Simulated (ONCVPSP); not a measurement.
**Ni: generating and testing an ONCV potential**

Task: generate the file, and judge it by its errors in other configurations, its logarithmic derivatives, its ghosts and its cutoff.

Program: ONCVPSP 4.0.1.1 (patched build). Reference atom: PBEsol, scalar-relativistic, spherical and spin-unpolarised. All values are calculated.

## 1. Settings

The settings as typed:

| Item | Value |
| --- | --- |
| element | nickel (Ni, Z = 28) |
| type | optimised norm-conserving Vanderbilt (ONCV) |
| frozen core | [Ne] |
| valence charge | 18 |
| reference configuration | 3s2 3p6 3d8 4s2 |
| partial waves | 3s+4s: rc 1.30 bohr, ncon 5, nbas 9, qcut 9.8 1/bohr, 2 projectors; 3p: rc 0.80 bohr, ncon 5, nbas 8, qcut 8.4 1/bohr, 3 projectors, debl 3.1 Ha; 3d: rc 0.95 bohr, ncon 5, nbas 9, qcut 13.6 1/bohr, 2 projectors, debl 2.5 Ha |
| local potential | polynomial inside 0.55 bohr (lpopt 4, dvloc0 0 Ha) |
| core correction | Teter function, fcfact 4.5, rcfact 1.5 |

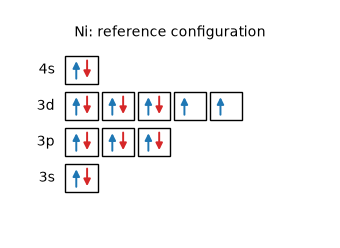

The outer shells as boxes. The arrows follow Hund's rule for the drawing; the calculation itself is spin-unpolarised.

## 2. The generation run

Contents of Ni.dat:

```
# ATOM AND REFERENCE CONFIGURATION
# atsym  z   nc   nv     iexc    psfile
  Ni 28.00    3    4  -116133      upf
#
#   n    l    f
    1    0    2.00
    2    0    2.00
    2    1    6.00
    3    0    2.00
    3    1    6.00
    3    2    8.00
    4    0    2.00
#
# PSEUDOPOTENTIAL AND OPTIMIZATION
# lmax
    2
#
#   l,   rc,      ep,       ncon, nbas, qcut
    0    1.30    0.00    5    9    9.80
    1    0.80    0.00    5    8    8.40
    2    0.95    0.00    5    9   13.60
#
# LOCAL POTENTIAL
# lloc, lpopt,  rc(5),   dvloc0
    4    4    0.55    0.00
#
# VANDERBILT-KLEINMAN-BYLANDER PROJECTORs
# l, nproj, debl
    0    2    1.30
    1    3    3.10
    2    2    2.50
#
# MODEL CORE CHARGE
# icmod, fcfact, rcfact
    3    4.50    1.50
#
# LOG DERIVATIVE ANALYSIS
# epsh1, epsh2, depsh
   -6.00    5.00    0.04
#
# OUTPUT GRID
# rlmax, drl
    6.00    0.01
#
# TEST CONFIGURATIONS
# ncnf
    4
# nvcnf
#   n    l    f
    4
    3    0    2.00
    3    1    6.00
    3    2    8.00
    4    0    1.00
#
    4
    3    0    2.00
    3    1    6.00
    3    2    8.00
    4    0    0.00
#
    4
    3    0    2.00
    3    1    6.00
    3    2    7.00
    4    0    0.00
#
    4
    3    0    2.00
    3    1    6.00
    3    2    8.50
    4    0    1.50
#
```

On the command line:

```sh
$ oncvpsp.x < Ni.dat > Ni.out
```

The output, Ni.out (without the consistency checks and plot data):

```text
ONCVPSP  (Optimized Norm-Conservinng Vanderbilt PSeudopotential)
scalar-relativistic version 4.0.1.1, modified

#   n    l    f        energy (Ha)
    1    0    2.00    -3.0150409E+02
    2    0    2.00    -3.6045957E+01
    2    1    6.00    -3.1022624E+01
    3    0    2.00    -4.0709978E+00
    3    1    6.00    -2.6185621E+00
    3    2    8.00    -3.2709799E-01
    4    0    2.00    -2.0809704E-01

Reference configufation results
  iterations    31
  all-electron total energy (Ha)   -1.51923584D+03

Begin loop to  construct optimized pseudo wave functions
and semi-local pseudopoentials for all angular momenta

Calculating optimized projector #   1

 for l=   0

    Fraction of norm inside rc  0.960262
    Optimizing pswf for qcut=   9.80 a_B^-1,  ecut=  48.00 Ha
    Residual kinetic energy error=  1.57D-05 Ha

    Energy error per electron        Cutoff
         Ha          eV             Ha
         0.01000     0.27211       25.85
         0.00100     0.02721       35.72
         0.00010     0.00272       42.52
         0.00001     0.00027       60.73

Calculating optimized projector #   2

 for l=   0

    Fraction of norm inside rc  0.045618
    Optimizing pswf for qcut=   9.80 a_B^-1,  ecut=  48.00 Ha
    Residual kinetic energy error=  6.43D-06 Ha

    Energy error per electron        Cutoff
         Ha          eV             Ha
         0.01000     0.27211        9.11
         0.00100     0.02721       29.82
         0.00010     0.00272       39.25
         0.00001     0.00027       46.66

   Wellstate for l =  1  n =  4
     eigenvalue =   0.4814
     asymptotic potential =   0.9814
     half-point radius =  2.5093

   Wellstate for l =  1  n =  5
     eigenvalue =   3.5814
     asymptotic potential =   4.0814
     half-point radius =  2.1935

Calculating optimized projector #   1

 for l=   1

    Fraction of norm inside rc  0.586476
    Optimizing pswf for qcut=   8.40 a_B^-1,  ecut=  35.25 Ha
    Residual kinetic energy error=  5.86D-03 Ha

    Energy error per electron        Cutoff
         Ha          eV             Ha
         0.01000     0.27211       31.24
         0.00100     0.02721      203.54
         0.00010     0.00272      283.89
         0.00001     0.00027      323.68

Calculating optimized projector #   2

 for l=   1

    Fraction of norm inside rc  0.051595
    Optimizing pswf for qcut=   8.40 a_B^-1,  ecut=  35.25 Ha
    Residual kinetic energy error=  8.46D-04 Ha

    Energy error per electron        Cutoff
         Ha          eV             Ha
         0.01000     0.27211       24.83
         0.00100     0.02721       34.62
         0.00010     0.00272      126.88
         0.00001     0.00027      366.22

Calculating optimized projector #   3

 for l=   1

    Fraction of norm inside rc  0.041313
    Optimizing pswf for qcut=   8.40 a_B^-1,  ecut=  35.25 Ha
    Residual kinetic energy error=  1.48D-03 Ha

    Energy error per electron        Cutoff
         Ha          eV             Ha
         0.01000     0.27211       27.33
         0.00100     0.02721       38.34
         0.00010     0.00272      126.82
         0.00001     0.00027      250.30

   Wellstate for l =  2  n =  5
     eigenvalue =   2.1729
     asymptotic potential =   2.6729
     half-point radius =  3.3695

Calculating optimized projector #   1

 for l=   2

    Fraction of norm inside rc  0.570190
    Optimizing pswf for qcut=  13.59 a_B^-1,  ecut=  92.38 Ha
    Residual kinetic energy error=  1.24D-03 Ha

    Energy error per electron        Cutoff
         Ha          eV             Ha
         0.01000     0.27211       77.76
         0.00100     0.02721       95.68
         0.00010     0.00272      294.90
         0.00001     0.00027      339.43

Calculating optimized projector #   2

 for l=   2

    Fraction of norm inside rc  0.056705
    Optimizing pswf for qcut=  13.59 a_B^-1,  ecut=  92.38 Ha
    Residual kinetic energy error=  5.01D-04 Ha

    Energy error per electron        Cutoff
         Ha          eV             Ha
         0.01000     0.27211       70.20
         0.00100     0.02721       87.82
         0.00010     0.00272      132.97
         0.00001     0.00027      281.76

Construct Vanderbilt / Kleinmman-Bylander projectors

B matrix Hermiticity error, ll=   0
   1   2    4.1365E-04

  Orthonormal projector coefficients  2.2959E+01  3.2679E+00

B matrix Hermiticity error, ll=   1
   1   2    4.6472E-04
   1   3   -9.6718E-04
   2   3    1.7341E-04

  Orthonormal projector coefficients -3.4437E+02  1.6110E+01  3.9684E+00

B matrix Hermiticity error, ll=   2
   1   2   -2.7483E-04

  Orthonormal projector coefficients -1.3171E+01 -4.8317E+00

Model core correction analysis
  based on d2Exc/dn_idn_j

d2excae - all-electron derivatives

   -4.268881D-02   -3.978022D-02   -2.924154D-02   -1.881640D-03
   -3.978040D-02   -3.827555D-02   -2.886828D-02   -2.273744D-03
   -2.924192D-02   -2.886851D-02   -2.659900D-02   -6.760615D-03
   -1.881595D-03   -2.273618D-03   -6.759041D-03   -3.281334D-02

d2excps - pseudofunction derivatives with no core correction

   -4.861852D-02   -4.126346D-02   -3.241846D-02   -2.363891D-03
   -4.126418D-02   -3.987759D-02   -3.223416D-02   -2.350643D-03
   -3.241902D-02   -3.223434D-02   -2.876402D-02   -6.896211D-03
   -2.364025D-03   -2.350515D-03   -6.894641D-03   -3.284640D-02

rms 2nd derivative error    2.374035E-03

rmatch, rhocmatch    0.3668   67.8764

Teter function model core charge with specified parameters

d2excps - pseudofunction derivatives with core correction

   -3.824176D-02   -3.701688D-02   -2.940986D-02   -1.703757D-03
   -3.701683D-02   -3.715943D-02   -2.998679D-02   -2.086969D-03
   -2.941002D-02   -2.998698D-02   -2.682410D-02   -6.716005D-03
   -1.703689D-03   -2.086833D-03   -6.714431D-03   -3.280473D-02

rms 2nd derivative error    1.562083E-03

Pseudoatom total energy -170.011992

Diagnostic tests using Vanderbilt-Kleinman-Bylander pseudopotentials
  1 or more projectors used as specified by nproj input data

   l    rcore       rmatch      e in        delta e   norm test  slope test

   0   1.3038628   1.3434509  -4.0709978   0.0000065   1.0002168   1.0001968
   0   1.3038628   1.3434509  -0.2080970   0.0000050   1.0000407   1.0000321

   1   0.8031477   0.8275330  -2.6185621  -0.0000686   1.0002049   1.0002845
   1   0.8031477   0.8275330   0.4814379   0.0000354   1.0005017   1.0005017
   1   0.8031477   0.8275330   3.5814379   0.0000674   1.0006928   1.0006928

   2   0.9552936   0.9842984  -0.3270980  -0.0000017   1.0001331   1.0001300
   2   0.9552936   0.9842984   2.1729020  -0.0000229   1.0004086   1.0004086

 Testing for bound ghosts
   n   l    E NL Schr. Eq   E Basis Diag.   E Cutoff

   1   0       -4.070991       -4.070987    206.32
   2   0       -0.208092       -0.077836    206.32

       1                      -68.172178    611.57  WARNING - GHOST(-)
   2   1       -2.618631       -2.612609    611.57

   3   2       -0.327100       -0.300731    485.16

 Testing for highly-localized positive-energy ghosts
       l    <radius>/rc     E Basis Diag.   E Cutoff

       0        0.965345       13.959182    206.32  WARNING - GHOST(+)

Test configuration 0

   n   l     f        eae           eps        diff
   1   0  2.0000 -301.50409289
   2   0  2.0000  -36.04595739
   2   1  6.0000  -31.02262425
   3   0  2.0000   -4.07099776   -4.07099121    6.55D-06
   3   1  6.0000   -2.61856205   -2.61863062   -6.86D-05
   3   2  8.0000   -0.32709799   -0.32709968   -1.69D-06
   4   0  2.0000   -0.20809704   -0.20809202    5.02D-06

    Total energies and differences
      AE_ref= -1.51923584D+03  AE_tst= -1.51923584D+03  dif=  0.00D+00
      PS_ref= -1.70011992D+02  PS_tst= -1.70011992D+02  dif=  2.84D-14
      PSP excitation error= -2.84D-14

Test configuration 1

   n   l     f        eae           eps        diff
   1   0  2.0000 -301.84076310
   2   0  2.0000  -36.37529413
   2   1  6.0000  -31.35257772
   3   0  2.0000   -4.40592003   -4.40573217    1.88D-04
   3   1  6.0000   -2.95400625   -2.95392677    7.95D-05
   3   2  8.0000   -0.65982914   -0.65991414   -8.50D-05
   4   0  1.0000   -0.48425497   -0.48421457    4.04D-05

    Total energies and differences
      AE_ref= -1.51923584D+03  AE_tst= -1.51889271D+03  dif=  3.43D-01
      PS_ref= -1.70011992D+02  PS_tst= -1.69668841D+02  dif=  3.43D-01
      PSP excitation error= -1.56D-05

Test configuration 2

   n   l     f        eae           eps        diff
   1   0  2.0000 -302.23184236
   2   0  2.0000  -36.75496809
   2   1  6.0000  -31.73320281
   3   0  2.0000   -4.79274460   -4.79238550    3.59D-04
   3   1  6.0000   -3.34120912   -3.34093775    2.71D-04
   3   2  8.0000   -1.04147512   -1.04170918   -2.34D-04

    Total energies and differences
      AE_ref= -1.51923584D+03  AE_tst= -1.51825836D+03  dif=  9.77D-01
      PS_ref= -1.70011992D+02  PS_tst= -1.69034511D+02  dif=  9.77D-01
      PSP excitation error= -2.08D-06

Test configuration 3

   n   l     f        eae           eps        diff
   1   0  2.0000 -302.98356898
   2   0  2.0000  -37.52766068
   2   1  6.0000  -32.50392377
   3   0  2.0000   -5.52157176   -5.52338350   -1.81D-03
   3   1  6.0000   -4.06174897   -4.06224249   -4.94D-04
   3   2  7.0000   -1.72832343   -1.72829412    2.93D-05

    Total energies and differences
      AE_ref= -1.51923584D+03  AE_tst= -1.51688258D+03  dif=  2.35D+00
      PS_ref= -1.70011992D+02  PS_tst= -1.67658476D+02  dif=  2.35D+00
      PSP excitation error= -2.51D-04

Test configuration 4

   n   l     f        eae           eps        diff
   1   0  2.0000 -301.40471261
   2   0  2.0000  -35.93480983
   2   1  6.0000  -30.91262487
   3   0  2.0000   -3.97115707   -3.97070149    4.56D-04
   3   1  6.0000   -2.52138659   -2.52113411    2.52D-04
   3   2  8.5000   -0.24294996   -0.24300717   -5.72D-05
   4   0  1.5000   -0.18565443   -0.18561028    4.42D-05

    Total energies and differences
      AE_ref= -1.51923584D+03  AE_tst= -1.51927949D+03  dif= -4.37D-02
      PS_ref= -1.70011992D+02  PS_tst= -1.70055661D+02  dif= -4.37D-02
      PSP excitation error=  1.85D-05
```

Wall time 8.2 s (1 thread of Neoverse-N1, shared host).

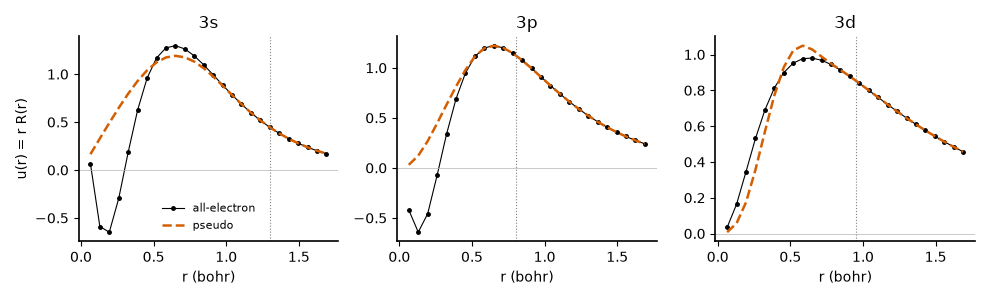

All-electron and pseudo partial waves (3s, 3p, 3d), with the matching radii dotted. The curves join 26 sampled radii, too few to resolve the innermost nodes.

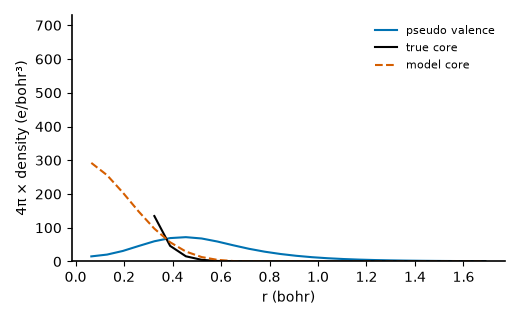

Valence density, true core and model core. The true core is left out near the nucleus, where the program caps it.

## 3. Transferability, from the output's test configurations

Excitation and ionisation energies from 3s2 3p6 3d8 4s2, with the error of the potential.

```csv
valence configuration,charge,ΔE all-electron (eV),error AE − PS (meV)
3s2 3p6 3d8 4s1,+1,9.337,-0.4
3s2 3p6 3d8 4s0,+2,26.599,-0.1
3s2 3p6 3d7 4s0,+3,64.036,-6.8
3s2 3p6 3d8.5 4s1.5,0,-1.188,+0.5
```

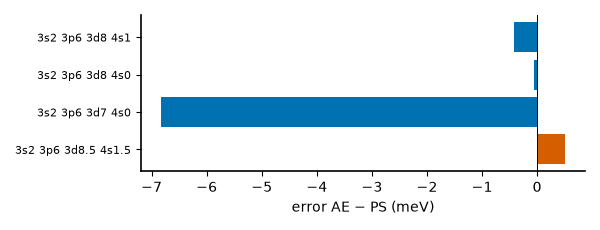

Error of the potential in each test configuration.

## 4. Does it scatter like the atom?

Taken from the files of the generation run. The phase is arctan(r·R′/R) of the radial function R, unwrapped, with energies in Ha. A pole is an energy at which the radial function vanishes at the test radius. The pseudo phase is shifted by a multiple of π to meet the all-electron one at the reference energy. Levels narrower than the energy grid can be missing from the poles. The last column is the largest difference on the grid between −0.5 and +0.5 Ha.

| channel | radius (bohr) | reference (Ha) | poles AE | poles PS | window around the reference with phases within 0.05 rad (Ha) | largest difference near zero (rad) |
| --- | --- | --- | --- | --- | --- | --- |
| s | 1.32 | -0.21 | -3.58 | -3.58 | the whole range | 0.000 |
| p | 0.81 | -2.62 | 3.95 | 3.95 | the whole range | 0.000 |
| d | 0.97 | -0.33 | 2.36 | 2.36 | the whole range | 0.000 |

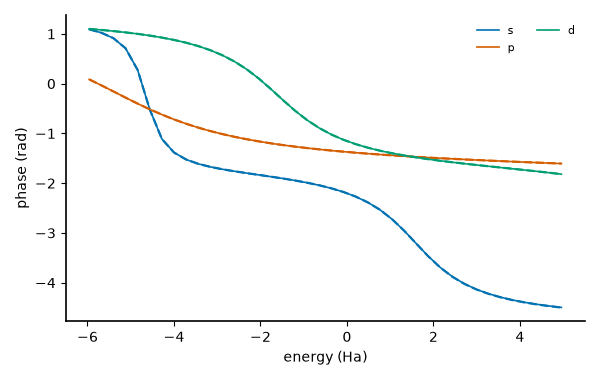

All-electron (solid) and pseudo (dashed) phases against energy.

## 5. Convergence and ghost test

Read off the output, the cutoffs (Ha) at which the residual kinetic energy of the hardest occupied pseudo-wave falls to 1 and 0.1 mHa per electron: 204 Ha and 295 Ha.

The program's own ghost test: GHOST(-) flagged for p at -1855.1 eV; GHOST(+) flagged for s at 379.8 eV.

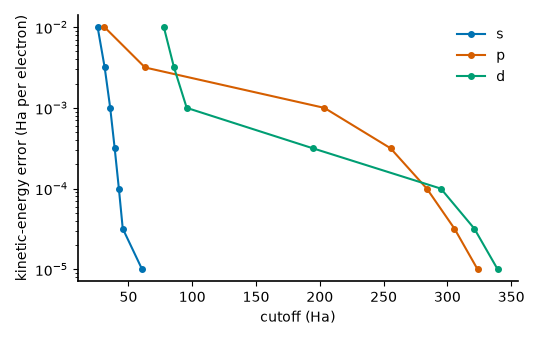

Convergence profile of the first projector's wave in each channel.

## 6. Outcome

| quantity | value |
| --- | --- |
| cutoffs for 1 and 0.1 mHa per electron, occupied waves | 204 Ha and 295 Ha |
| bound ghosts | p at -1855.06 eV |
| GHOST(+) flags | s at 380 eV |
| largest test error (AE − PS) | -6.8 meV, for 3s2 3p6 3d7 4s0 |
| largest phase difference near zero energy, channels read | 0.000 rad |
| rms error of d²Exc/dn², without and with the model core | 2.37 and 1.56 mHa |

In words: A bound ghost (p) makes it unfit for use: electrons can fall into a state that the atom doesn't have. The worst unpolarised test, 3s2 3p6 3d7 4s0, is off by 6.8 meV on 64.0 eV; by total energies transferability rates as good. Atomic tests can pass in spite of a ghost, since they solve only for the levels asked. It counts as very hard, with 204 Ha needed at the looser tolerance. At the looser tolerance the 3p wave is the slowest; 3d needs 96 Ha. Near zero energy the phases of the channels with partial waves agree within 0.001 rad. The program also flags highly localised states, GHOST(+) (s).
